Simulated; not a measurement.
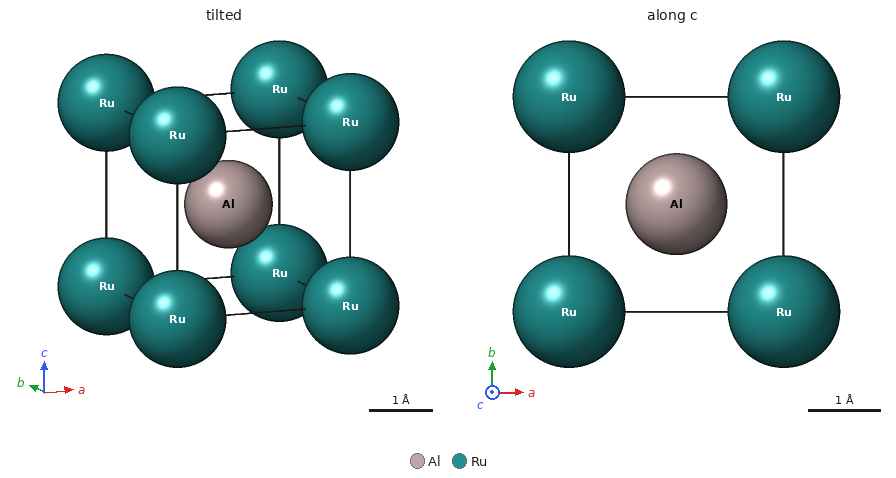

We look at a spheres-only model of the crystal slightly off an axis and along the c axis. The wireframe shows the conventional unit cell. Cell: a = 3.00 Å, b = 3.00 Å, c = 3.00 Å, α = 90.00°, β = 90.00°, γ = 90.00°.

The structure was taken from a structure type filled with these elements by a generator (whether the compound takes this form wasn't checked). Earlier steps of the study may have refined or changed the cell and positions. The program was used for an electronic-structure calculation on it.

**Caption:**

The structure is one of AlRu. Its lattice is primitive cubic, its space group Pm-3m (No. 221). The structure is of the kind named caesium chloride (CsCl, B2) type. Counting shared atoms by their share gives 1 Al, 1 Ru, or 2 atoms. The coordination shell of Al holds eight Ru in a cubic arrangement at about 2.6 Å. About every Ru there are eight Al in a cubic arrangement at about 2.6 Å. Not all metal-metal contacts are counted.

All computed values are from the program, DFT LDA, scalar-relativistic, plane waves, PAW. Settings: plane waves up to 420 eV, k-grid 18×18×18, Gaussian smearing of 0.1 eV, no spin polarisation.

**Metal or not?**

A metal: bands cross the Fermi level.

**What are the atomic charges by Bader's partition?**

Al +1.81 e; Ru -1.81 e.

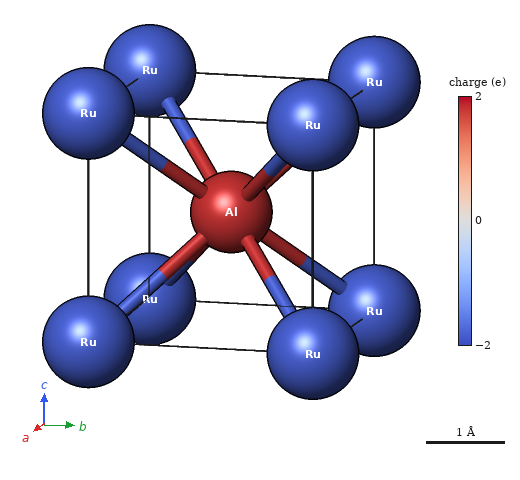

The atoms coloured by those charges. The run's cell of 2 atoms is drawn.

**Is the structure in equilibrium?**

No. All forces vanish to within 0.01 eV/Å. The pressure is -10.5 GPa, so the cell would contract.

Timing: the LDA single point behind this (2 atoms in its input) took 29 s (wall time) on one thread of Arm Neoverse V1, with a peak memory of 0.35 GiB. The command was `dft run input.yaml --threads 1 --pin off --max-ram 2048MiB --backend cpu --events-out ev --progress --plain --runs-dir out`. The host was shared, and the program was a development build.
